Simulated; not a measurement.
## Molecular dynamics of AlHCl2O (part 1 of 3)

The run: molecular dynamics of AlHCl2O. Method and program: RKS PBE-D4/def2-SVP.

It belongs to a series of runs on one base structure; here: dynamics from the last frame of an earlier run.

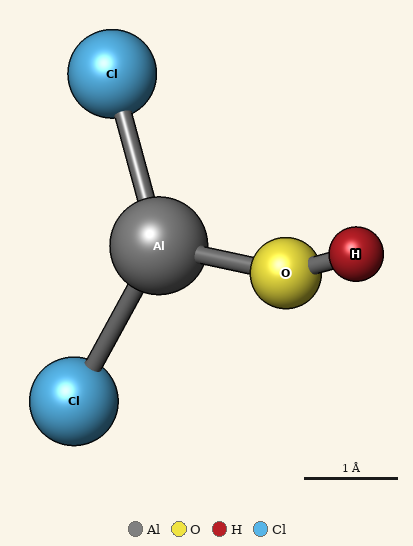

Figure 1. The input geometry (ball-and-stick view, seen at an oblique angle). Sticks mark near contacts. Bond lengths as drawn: Al–Cl 2.03 to 2.11 Å, Al–O 1.63 Å and H–O 0.96 Å.

## Input
```yaml
crystal:
  periodic: [false, false, false]
  atoms:
    - { symbol: Al, position_ang: [-0.075249, -0.158995, -0.042291] }
    - { symbol: O, position_ang: [-0.052969, -0.046075, 1.587513] }
    - { symbol: H, position_ang: [-0.411467, -0.067352, 2.482788] }
    - { symbol: Cl, position_ang: [1.784867, 0.067301, -1.006691] }
    - { symbol: Cl, position_ang: [-1.778305, 0.040443, -1.122693] }
basis:
  gaussian: { orbitals: def2-SVP }
hamiltonian:
  xc: pbe
  dispersion: d4
md:
  timestep: 0.5
  n_steps: 100
  ensemble: nvt_langevin
  temperature: 1000.0
  initial_velocities: maxwell_boltzmann
  seed: 53426
  friction: 0.001
```

Launch command:
```bash
dft run input.yaml --threads 1 --pin off --max-ram 2048MiB --backend cpu --events-out ev --progress --plain --runs-dir out
```

## The program's output
```
Engine: dft, x86_64-unknown-linux-gnu
Functional definition: PBE
  parameter kappa = 0.804
  parameter beta = 0.06672455060314922
  exchange = pbe_x(kappa = kappa, mu = beta*pi^2/3)
  correlation = pbe_c(beta = beta)
784 factors; their error is unknown
mean field evaluation 1: about -33676.1339 eV, gradient 6.1e1 eV
mean field evaluation 2: about -33618.4544 eV, gradient 1.6e2 eV
mean field evaluation 4: about -33682.6158 eV, gradient 1.0e1 eV
mean field evaluation 8: about -33682.8238 eV, gradient 1.0e-1 eV
mean field evaluation 16: about -33682.8238 eV, gradient 8.7e-6 eV
mean field -33682.82380895 eV, -1237.8209439409 hartree, gradient 8.7e-6 eV, S^2 0.000000; 0 other end points of the search recorded, 0 dependent functions left out
the calculation of the forces begins
reference -33682.82384224 eV, -1237.8209451643 hartree; 28, 28 occupied and 45, 45 virtual orbitals, 784 factors
md step     0: t =     0.00 fs  T =   800.0 K  F+E_penalty+E_count = -33682.95065668 eV  E_kin = 0.517040 eV  (25 SCF iters)
these checks for a lower state are left out or cut short: starts, cluster_reference, orbital_swaps, neighbouring_geometries, increment
784 factors; their error is unknown
mean field -33682.83448077 eV, -1237.8213361230 hartree, gradient 8.3e-5 eV, S^2 0.000000; 0 other end points of the search recorded, 0 dependent functions left out
the calculation of the forces begins
reference -33682.83451408 eV, -1237.8213373472 hartree; 28, 28 occupied and 45, 45 virtual orbitals, 784 factors
md step     1: t =     0.50 fs  T =   802.4 K  F+E_penalty+E_count = -33682.96136727 eV  E_kin = 0.518578 eV  (24 SCF iters, 3 dispersion substeps)
[... from here on the SCF iterations and repeated set-up lines of each step are left out, up to the last step ...]
md step     2: t =     1.00 fs  T =   791.3 K  F+E_penalty+E_count = -33682.96368197 eV  E_kin = 0.511418 eV  (24 SCF iters, 3 dispersion substeps)
md step     3: t =     1.50 fs  T =   792.0 K  F+E_penalty+E_count = -33682.96217275 eV  E_kin = 0.511843 eV  (24 SCF iters, 3 dispersion substeps)
md step     4: t =     2.00 fs  T =   786.1 K  F+E_penalty+E_count = -33682.96285030 eV  E_kin = 0.508079 eV  (24 SCF iters, 3 dispersion substeps)
md step     5: t =     2.50 fs  T =   779.3 K  F+E_penalty+E_count = -33682.96801603 eV  E_kin = 0.503674 eV  (24 SCF iters, 3 dispersion substeps)
md step     6: t =     3.00 fs  T =   787.5 K  F+E_penalty+E_count = -33682.97641034 eV  E_kin = 0.508951 eV  (25 SCF iters, 3 dispersion substeps)
md step     7: t =     3.50 fs  T =   794.6 K  F+E_penalty+E_count = -33682.98399178 eV  E_kin = 0.513577 eV  (25 SCF iters, 3 dispersion substeps)
md step     8: t =     4.00 fs  T =   777.3 K  F+E_penalty+E_count = -33682.98568187 eV  E_kin = 0.502354 eV  (25 SCF iters, 3 dispersion substeps)
md step     9: t =     4.50 fs  T =   771.8 K  F+E_penalty+E_count = -33682.97937960 eV  E_kin = 0.498814 eV  (25 SCF iters, 3 dispersion substeps)
md step    10: t =     5.00 fs  T =   747.7 K  F+E_penalty+E_count = -33682.96617667 eV  E_kin = 0.483246 eV  (25 SCF iters, 3 dispersion substeps)
md step    11: t =     5.50 fs  T =   726.1 K  F+E_penalty+E_count = -33682.94970173 eV  E_kin = 0.469269 eV  (25 SCF iters, 3 dispersion substeps)
md step    12: t =     6.00 fs  T =   698.8 K  F+E_penalty+E_count = -33682.93368969 eV  E_kin = 0.451622 eV  (25 SCF iters, 3 dispersion substeps)
md step    13: t =     6.50 fs  T =   665.0 K  F+E_penalty+E_count = -33682.92151666 eV  E_kin = 0.429816 eV  (25 SCF iters, 3 dispersion substeps)
md step    14: t =     7.00 fs  T =   653.3 K  F+E_penalty+E_count = -33682.91405500 eV  E_kin = 0.422229 eV  (25 SCF iters, 3 dispersion substeps)
md step    15: t =     7.50 fs  T =   654.5 K  F+E_penalty+E_count = -33682.90941207 eV  E_kin = 0.422991 eV  (25 SCF iters, 3 dispersion substeps)
md step    16: t =     8.00 fs  T =   627.9 K  F+E_penalty+E_count = -33682.90473543 eV  E_kin = 0.405802 eV  (25 SCF iters, 3 dispersion substeps)
md step    17: t =     8.50 fs  T =   638.4 K  F+E_penalty+E_count = -33682.89677015 eV  E_kin = 0.412601 eV  (24 SCF iters, 3 dispersion substeps)
md step    18: t =     9.00 fs  T =   605.1 K  F+E_penalty+E_count = -33682.88325342 eV  E_kin = 0.391048 eV  (24 SCF iters, 3 dispersion substeps)
md step    19: t =     9.50 fs  T =   588.8 K  F+E_penalty+E_count = -33682.86453872 eV  E_kin = 0.380551 eV  (24 SCF iters, 3 dispersion substeps)
md step    20: t =    10.00 fs  T =   539.8 K  F+E_penalty+E_count = -33682.84439899 eV  E_kin = 0.348876 eV  (26 SCF iters, 3 dispersion substeps)
md step    21: t =    10.50 fs  T =   521.7 K  F+E_penalty+E_count = -33682.82855809 eV  E_kin = 0.337181 eV  (25 SCF iters, 3 dispersion substeps)
md step    22: t =    11.00 fs  T =   531.2 K  F+E_penalty+E_count = -33682.81954365 eV  E_kin = 0.343282 eV  (25 SCF iters, 3 dispersion substeps)
md step    23: t =    11.50 fs  T =   533.5 K  F+E_penalty+E_count = -33682.81534940 eV  E_kin = 0.344828 eV  (25 SCF iters, 3 dispersion substeps)
md step    24: t =    12.00 fs  T =   531.5 K  F+E_penalty+E_count = -33682.81168434 eV  E_kin = 0.343515 eV  (25 SCF iters, 3 dispersion substeps)
md step    25: t =    12.50 fs  T =   540.8 K  F+E_penalty+E_count = -33682.80490272 eV  E_kin = 0.349502 eV  (25 SCF iters, 3 dispersion substeps)
md step    26: t =    13.00 fs  T =   513.9 K  F+E_penalty+E_count = -33682.79398712 eV  E_kin = 0.332151 eV  (25 SCF iters, 3 dispersion substeps)
md step    27: t =    13.50 fs  T =   488.7 K  F+E_penalty+E_count = -33682.78093081 eV  E_kin = 0.315844 eV  (25 SCF iters, 3 dispersion substeps)
md step    28: t =    14.00 fs  T =   479.7 K  F+E_penalty+E_count = -33682.76935827 eV  E_kin = 0.310007 eV  (25 SCF iters, 3 dispersion substeps)
md step    29: t =    14.50 fs  T =   481.4 K  F+E_penalty+E_count = -33682.76271571 eV  E_kin = 0.311147 eV  (24 SCF iters, 3 dispersion substeps)
md step    30: t =    15.00 fs  T =   471.9 K  F+E_penalty+E_count = -33682.76376864 eV  E_kin = 0.305015 eV  (24 SCF iters, 3 dispersion substeps)
md step    31: t =    15.50 fs  T =   480.5 K  F+E_penalty+E_count = -33682.77266092 eV  E_kin = 0.310569 eV  (25 SCF iters, 3 dispersion substeps)
md step    32: t =    16.00 fs  T =   485.9 K  F+E_penalty+E_count = -33682.78694204 eV  E_kin = 0.314041 eV  (25 SCF iters, 3 dispersion substeps)
md step    33: t =    16.50 fs  T =   515.0 K  F+E_penalty+E_count = -33682.80374672 eV  E_kin = 0.332863 eV  (25 SCF iters, 3 dispersion substeps)
md step    34: t =    17.00 fs  T =   554.5 K  F+E_penalty+E_count = -33682.81936544 eV  E_kin = 0.358398 eV  (25 SCF iters, 3 dispersion substeps)
md step    35: t =    17.50 fs  T =   597.2 K  F+E_penalty+E_count = -33682.83086941 eV  E_kin = 0.385986 eV  (25 SCF iters, 3 dispersion substeps)
md step    36: t =    18.00 fs  T =   598.9 K  F+E_penalty+E_count = -33682.83767464 eV  E_kin = 0.387065 eV  (25 SCF iters, 3 dispersion substeps)
md step    37: t =    18.50 fs  T =   600.4 K  F+E_penalty+E_count = -33682.84263926 eV  E_kin = 0.388063 eV  (25 SCF iters, 3 dispersion substeps)
md step    38: t =    19.00 fs  T =   623.7 K  F+E_penalty+E_count = -33682.85085563 eV  E_kin = 0.403103 eV  (25 SCF iters, 3 dispersion substeps)
md step    39: t =    19.50 fs  T =   659.6 K  F+E_penalty+E_count = -33682.86693831 eV  E_kin = 0.426312 eV  (25 SCF iters, 3 dispersion substeps)
md step    40: t =    20.00 fs  T =   701.8 K  F+E_penalty+E_count = -33682.88914258 eV  E_kin = 0.453599 eV  (24 SCF iters, 3 dispersion substeps)
md step    41: t =    20.50 fs  T =   739.2 K  F+E_penalty+E_count = -33682.91183553 eV  E_kin = 0.477752 eV  (26 SCF iters, 3 dispersion substeps)
md step    42: t =    21.00 fs  T =   759.0 K  F+E_penalty+E_count = -33682.93011004 eV  E_kin = 0.490522 eV  (24 SCF iters, 3 dispersion substeps)
md step    43: t =    21.50 fs  T =   773.0 K  F+E_penalty+E_count = -33682.94216100 eV  E_kin = 0.499564 eV  (24 SCF iters, 3 dispersion substeps)
md step    44: t =    22.00 fs  T =   797.9 K  F+E_penalty+E_count = -33682.94876491 eV  E_kin = 0.515666 eV  (24 SCF iters, 3 dispersion substeps)
md step    45: t =    22.50 fs  T =   779.4 K  F+E_penalty+E_count = -33682.95320400 eV  E_kin = 0.503747 eV  (24 SCF iters, 3 dispersion substeps)
md step    46: t =    23.00 fs  T =   794.0 K  F+E_penalty+E_count = -33682.95944724 eV  E_kin = 0.513156 eV  (27 SCF iters, 3 dispersion substeps)
md step    47: t =    23.50 fs  T =   811.2 K  F+E_penalty+E_count = -33682.96937358 eV  E_kin = 0.524279 eV  (27 SCF iters, 3 dispersion substeps)
md step    48: t =    24.00 fs  T =   820.3 K  F+E_penalty+E_count = -33682.98327169 eV  E_kin = 0.530188 eV  (27 SCF iters, 3 dispersion substeps)
md step    49: t =    24.50 fs  T =   833.5 K  F+E_penalty+E_count = -33682.99838471 eV  E_kin = 0.538665 eV  (27 SCF iters, 3 dispersion substeps)
md step    50: t =    25.00 fs  T =   859.1 K  F+E_penalty+E_count = -33683.01081937 eV  E_kin = 0.555257 eV  (27 SCF iters, 3 dispersion substeps)
md step    51: t =    25.50 fs  T =   868.0 K  F+E_penalty+E_count = -33683.01746374 eV  E_kin = 0.561006 eV  (27 SCF iters, 3 dispersion substeps)
md step    52: t =    26.00 fs  T =   872.0 K  F+E_penalty+E_count = -33683.01768735 eV  E_kin = 0.563562 eV  (27 SCF iters, 3 dispersion substeps)
md step    53: t =    26.50 fs  T =   886.1 K  F+E_penalty+E_count = -33683.01377439 eV  E_kin = 0.572692 eV  (26 SCF iters, 3 dispersion substeps)
md step    54: t =    27.00 fs  T =   876.9 K  F+E_penalty+E_count = -33683.00918496 eV  E_kin = 0.566717 eV  (26 SCF iters, 3 dispersion substeps)
md step    55: t =    27.50 fs  T =   867.6 K  F+E_penalty+E_count = -33683.00650534 eV  E_kin = 0.560733 eV  (26 SCF iters, 3 dispersion substeps)
md step    56: t =    28.00 fs  T =   888.5 K  F+E_penalty+E_count = -33683.00778800 eV  E_kin = 0.574229 eV  (26 SCF iters, 3 dispersion substeps)
md step    57: t =    28.50 fs  T =   899.0 K  F+E_penalty+E_count = -33683.01114260 eV  E_kin = 0.581031 eV  (26 SCF iters, 3 dispersion substeps)
md step    58: t =    29.00 fs  T =   928.6 K  F+E_penalty+E_count = -33683.01062165 eV  E_kin = 0.600123 eV  (26 SCF iters, 3 dispersion substeps)
md step    59: t =    29.50 fs  T =   904.7 K  F+E_penalty+E_count = -33683.00336471 eV  E_kin = 0.584736 eV  (26 SCF iters, 3 dispersion substeps)
md step    60: t =    30.00 fs  T =   839.9 K  F+E_penalty+E_count = -33682.99002709 eV  E_kin = 0.542812 eV  (27 SCF iters, 3 dispersion substeps)
md step    61: t =    30.50 fs  T =   811.0 K  F+E_penalty+E_count = -33682.97332806 eV  E_kin = 0.524117 eV  (26 SCF iters, 3 dispersion substeps)
md step    62: t =    31.00 fs  T =   787.9 K  F+E_penalty+E_count = -33682.95735707 eV  E_kin = 0.509231 eV  (27 SCF iters, 3 dispersion substeps)
md step    63: t =    31.50 fs  T =   787.0 K  F+E_penalty+E_count = -33682.94541586 eV  E_kin = 0.508610 eV  (27 SCF iters, 3 dispersion substeps)
md step    64: t =    32.00 fs  T =   758.4 K  F+E_penalty+E_count = -33682.93779814 eV  E_kin = 0.490150 eV  (27 SCF iters, 3 dispersion substeps)
md step    65: t =    32.50 fs  T =   761.8 K  F+E_penalty+E_count = -33682.93305658 eV  E_kin = 0.492363 eV  (27 SCF iters, 3 dispersion substeps)
md step    66: t =    33.00 fs  T =   761.7 K  F+E_penalty+E_count = -33682.92868013 eV  E_kin = 0.492314 eV  (27 SCF iters, 3 dispersion substeps)
md step    67: t =    33.50 fs  T =   783.2 K  F+E_penalty+E_count = -33682.92227976 eV  E_kin = 0.506160 eV  (27 SCF iters, 3 dispersion substeps)
md step    68: t =    34.00 fs  T =   764.3 K  F+E_penalty+E_count = -33682.91081680 eV  E_kin = 0.493987 eV  (26 SCF iters, 3 dispersion substeps)
md step    69: t =    34.50 fs  T =   748.2 K  F+E_penalty+E_count = -33682.89292434 eV  E_kin = 0.483538 eV  (26 SCF iters, 3 dispersion substeps)
md step    70: t =    35.00 fs  T =   709.4 K  F+E_penalty+E_count = -33682.87053162 eV  E_kin = 0.458515 eV  (27 SCF iters, 3 dispersion substeps)
md step    71: t =    35.50 fs  T =   677.0 K  F+E_penalty+E_count = -33682.84851182 eV  E_kin = 0.437514 eV  (26 SCF iters, 3 dispersion substeps)
md step    72: t =    36.00 fs  T =   642.2 K  F+E_penalty+E_count = -33682.83120269 eV  E_kin = 0.415076 eV  (27 SCF iters, 3 dispersion substeps)
md step    73: t =    36.50 fs  T =   612.1 K  F+E_penalty+E_count = -33682.81997588 eV  E_kin = 0.395604 eV  (27 SCF iters, 3 dispersion substeps)
md step    74: t =    37.00 fs  T =   601.5 K  F+E_penalty+E_count = -33682.81377390 eV  E_kin = 0.388778 eV  (27 SCF iters, 3 dispersion substeps)
md step    75: t =    37.50 fs  T =   608.8 K  F+E_penalty+E_count = -33682.80718743 eV  E_kin = 0.393470 eV  (27 SCF iters, 3 dispersion substeps)
md step    76: t =    38.00 fs  T =   605.0 K  F+E_penalty+E_count = -33682.79446255 eV  E_kin = 0.391033 eV  (26 SCF iters, 3 dispersion substeps)
md step    77: t =    38.50 fs  T =   592.4 K  F+E_penalty+E_count = -33682.77481514 eV  E_kin = 0.382851 eV  (27 SCF iters, 3 dispersion substeps)
md step    78: t =    39.00 fs  T =   551.4 K  F+E_penalty+E_count = -33682.75071555 eV  E_kin = 0.356352 eV  (27 SCF iters, 3 dispersion substeps)
md step    79: t =    39.50 fs  T =   513.7 K  F+E_penalty+E_count = -33682.72672074 eV  E_kin = 0.332036 eV  (27 SCF iters, 3 dispersion substeps)
md step    80: t =    40.00 fs  T =   484.6 K  F+E_penalty+E_count = -33682.70724440 eV  E_kin = 0.313203 eV  (27 SCF iters, 3 dispersion substeps)
md step    81: t =    40.50 fs  T =   432.8 K  F+E_penalty+E_count = -33682.69470651 eV  E_kin = 0.279747 eV  (26 SCF iters, 3 dispersion substeps)
md step    82: t =    41.00 fs  T =   425.2 K  F+E_penalty+E_count = -33682.68921501 eV  E_kin = 0.274777 eV  (27 SCF iters, 3 dispersion substeps)
md step    83: t =    41.50 fs  T =   423.5 K  F+E_penalty+E_count = -33682.68889259 eV  E_kin = 0.273713 eV  (26 SCF iters, 3 dispersion substeps)
md step    84: t =    42.00 fs  T =   418.7 K  F+E_penalty+E_count = -33682.69032855 eV  E_kin = 0.270601 eV  (26 SCF iters, 3 dispersion substeps)
md step    85: t =    42.50 fs  T =   425.6 K  F+E_penalty+E_count = -33682.68914755 eV  E_kin = 0.275086 eV  (26 SCF iters, 3 dispersion substeps)
md step    86: t =    43.00 fs  T =   409.2 K  F+E_penalty+E_count = -33682.68276301 eV  E_kin = 0.264494 eV  (26 SCF iters, 3 dispersion substeps)
md step    87: t =    43.50 fs  T =   393.4 K  F+E_penalty+E_count = -33682.67193322 eV  E_kin = 0.254280 eV  (26 SCF iters, 3 dispersion substeps)
md step    88: t =    44.00 fs  T =   357.1 K  F+E_penalty+E_count = -33682.65991153 eV  E_kin = 0.230802 eV  (26 SCF iters, 3 dispersion substeps)
md step    89: t =    44.50 fs  T =   338.9 K  F+E_penalty+E_count = -33682.65217531 eV  E_kin = 0.219002 eV  (26 SCF iters, 3 dispersion substeps)
md step    90: t =    45.00 fs  T =   348.9 K  F+E_penalty+E_count = -33682.65244708 eV  E_kin = 0.225517 eV  (26 SCF iters, 3 dispersion substeps)
md step    91: t =    45.50 fs  T =   354.1 K  F+E_penalty+E_count = -33682.65961500 eV  E_kin = 0.228839 eV  (26 SCF iters, 3 dispersion substeps)
md step    92: t =    46.00 fs  T =   371.5 K  F+E_penalty+E_count = -33682.66906913 eV  E_kin = 0.240073 eV  (26 SCF iters, 3 dispersion substeps)
md step    93: t =    46.50 fs  T =   375.9 K  F+E_penalty+E_count = -33682.67632131 eV  E_kin = 0.242914 eV  (26 SCF iters, 3 dispersion substeps)
md step    94: t =    47.00 fs  T =   385.7 K  F+E_penalty+E_count = -33682.67895270 eV  E_kin = 0.249274 eV  (26 SCF iters, 3 dispersion substeps)
md step    95: t =    47.50 fs  T =   386.5 K  F+E_penalty+E_count = -33682.67729642 eV  E_kin = 0.249826 eV  (26 SCF iters, 3 dispersion substeps)
md step    96: t =    48.00 fs  T =   396.3 K  F+E_penalty+E_count = -33682.67491292 eV  E_kin = 0.256103 eV  (26 SCF iters, 3 dispersion substeps)
md step    97: t =    48.50 fs  T =   402.3 K  F+E_penalty+E_count = -33682.67582414 eV  E_kin = 0.260039 eV  (26 SCF iters, 3 dispersion substeps)
md step    98: t =    49.00 fs  T =   424.7 K  F+E_penalty+E_count = -33682.68233308 eV  E_kin = 0.274484 eV  (26 SCF iters, 3 dispersion substeps)
md step    99: t =    49.50 fs  T =   449.9 K  F+E_penalty+E_count = -33682.69494852 eV  E_kin = 0.290747 eV  (26 SCF iters, 3 dispersion substeps)
these checks for a lower state are left out or cut short: starts, cluster_reference, orbital_swaps, neighbouring_geometries, increment
784 factors; their error is unknown
mean field -33682.59255464 eV, -1237.8124455018 hartree, gradient 2.3e-5 eV, S^2 0.000000; 0 other end points of the search recorded, 0 dependent functions left out
the calculation of the forces begins
reference -33682.59258807 eV, -1237.8124467305 hartree; 28, 28 occupied and 45, 45 virtual orbitals, 784 factors
784 factors; their error is unknown
mean field evaluation 704: about -33680.9856 eV, gradient 2.3e1 eV
mean field -33682.59255464 eV, -1237.8124455018 hartree, gradient 2.2e-5 eV, S^2 0.000000; 1 other end points of the search recorded, 0 dependent functions left out
the calculation of the forces begins
reference -33682.59258807 eV, -1237.8124467305 hartree; 28, 28 occupied and 45, 45 virtual orbitals, 784 factors
md step   100: t =    50.00 fs  T =   473.1 K  F+E_penalty+E_count = -33682.71330844 eV  E_kin = 0.305771 eV  (26 SCF iters, 3 dispersion substeps)
```

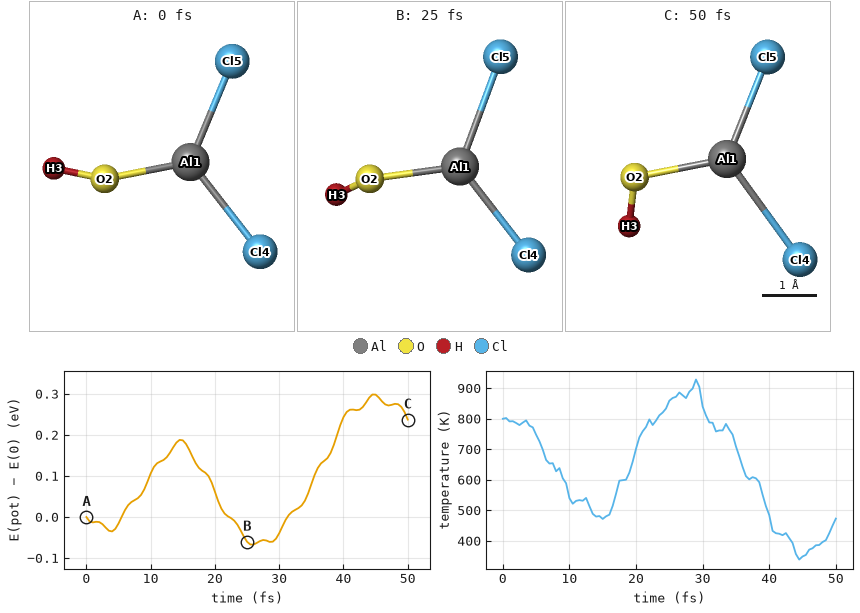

Figure 2. Frames of the molecular dynamics (ball-and-stick, seen on its broad side) above the curves, on which the letters mark them. The trajectory kept here has 101 frames over 50 fs. The temperature starts at 800 K, ranges from 339 to 929 K and averages 613 K over the second half. The potential energy ends 0.237 eV above its first value. After an unweighted best fit of the last frame on the first, the root-mean-square displacement is 0.51 Å.

Timing: the PBE-D4/def2-SVP dynamics run behind this (5 atoms in its input) took 81 s of wall time on one thread of Intel Xeon 6975P-C (Granite Rapids), with a peak memory of 0.14 GiB. The host was shared, and the program was a development build.
